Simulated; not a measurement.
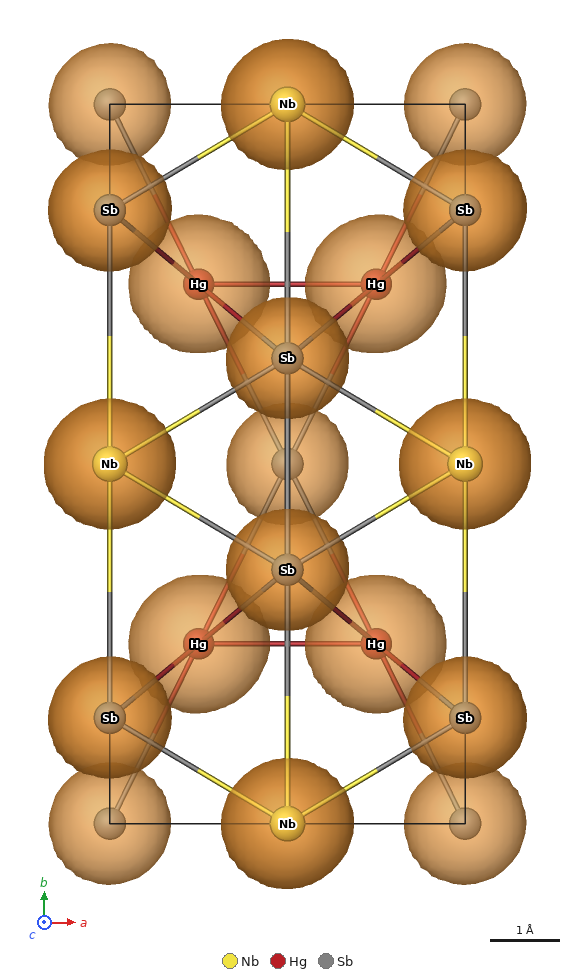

*NbHg2Sb3. Isosurface of the valence electron density at 0.8 e/Å³ (orange), seen along the c axis. Sticks mark near contacts.*

Space group Cmmm; a cell that goes back to a database of computed crystals (as listed there, or changed since), not necessarily the ambient phase; started from the CeAl2Cu3-65 prototype, which need not be the ambient phase.

Theory: DFT, PBEsol, plane waves, PAW.

```
Nb Hg Sb
1.0
     5.16677    0.00000    0.00000
     0.00000   10.45880    0.00000
     0.00000    0.00000    5.75948
Nb Hg Sb
2 4 6
Direct
  0.00000 0.50000 0.00000
  0.50000 0.00000 0.00000
  0.25000 0.25000 0.50000
  0.75000 0.75000 0.50000
  0.25000 0.75000 0.50000
  0.75000 0.25000 0.50000
  0.00000 0.85295 0.00000
  0.50000 0.35295 0.00000
  0.00000 0.14705 0.00000
  0.50000 0.64705 0.00000
  0.00000 0.00000 0.50000
  0.50000 0.50000 0.50000
```

What does this surface tell about the bonding?

Answer. At this value the density breaks into separate islands; it holds about 70 % of the electrons treated as valence (semicore included). It bridges none of the near contacts. It is pinched off along the shortest Hg–Hg (2.58 Å), Hg–Sb (2.92 Å), Nb–Sb (3.01 Å) and Sb–Sb (3.08 Å) contacts. On the grid the lowest density along these lines, outside the cores, is 0.5 e/Å³ (Hg–Hg, 2.58 Å), 0.28 e/Å³ (Hg–Sb, 2.92 Å), 0.28 e/Å³ (Nb–Sb, 3.01 Å) and 0.23 e/Å³ (Sb–Sb, 3.08 Å).

Cost: the PBEsol relaxation behind this (6 atoms in its input) needed 54 s on 2 threads of AMD EPYC 7R13 (Zen 3), with a peak memory of 0.82 GiB. The command was `dft run input.yaml --threads 2 --pin off --max-ram 20275MiB --backend cpu --events-out ev --progress --plain --runs-dir out`. The host was shared, so the time is rough. The program was a development build.
